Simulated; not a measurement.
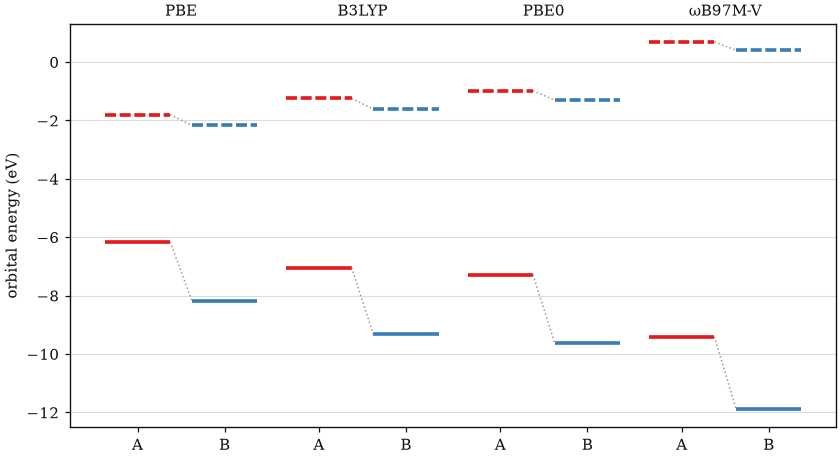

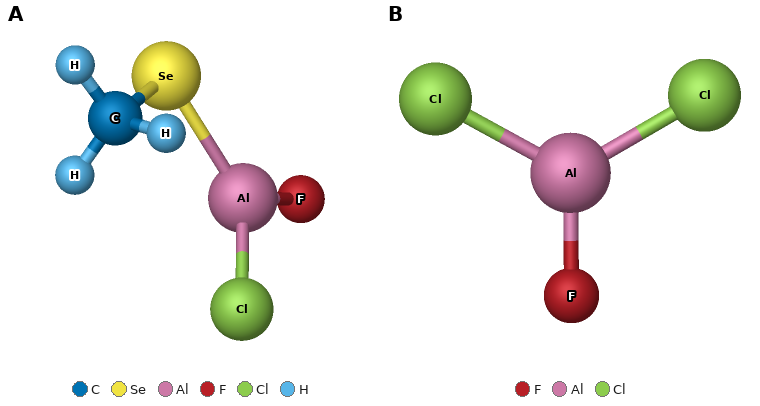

One change: A, CH₃AlClFSe (SMILES C[Se][Al]([F])[Cl]), becomes B, AlCl₂F (SMILES [F][Al]([Cl])[Cl]). CH₃Se (bound through Se) on Al is replaced by Cl. HOMO (solid) and LUMO (dashed) computed in def2-TZVPP at PBE0-D4/def2-TZVP geometries, both minima by their frequencies, gas phase. Empty levels above zero depend strongly on the basis.

> What does the change do to HOMO and LUMO?

PBE: the HOMO falls by 2.02 eV, the LUMO falls by 0.37 eV, and the separation goes from 4.36 to 6.00 eV. B3LYP: the HOMO falls by 2.28 eV, the LUMO falls by 0.37 eV, and the separation goes from 5.80 to 7.71 eV. PBE0: the HOMO falls by 2.34 eV, the LUMO falls by 0.33 eV, and the separation goes from 6.31 to 8.32 eV. ωB97M-V: the HOMO falls by 2.48 eV, the LUMO falls by 0.28 eV, and the separation goes from 10.09 to 12.30 eV.

> Do the functionals agree on the effect?

They agree on the direction for both levels; the HOMO shift lies between −2.48 and −2.02 eV and the LUMO shift between −0.37 and −0.28 eV, while the separations themselves differ by up to 6.3 eV between functionals.

Note: one conformer of each flexible molecule.
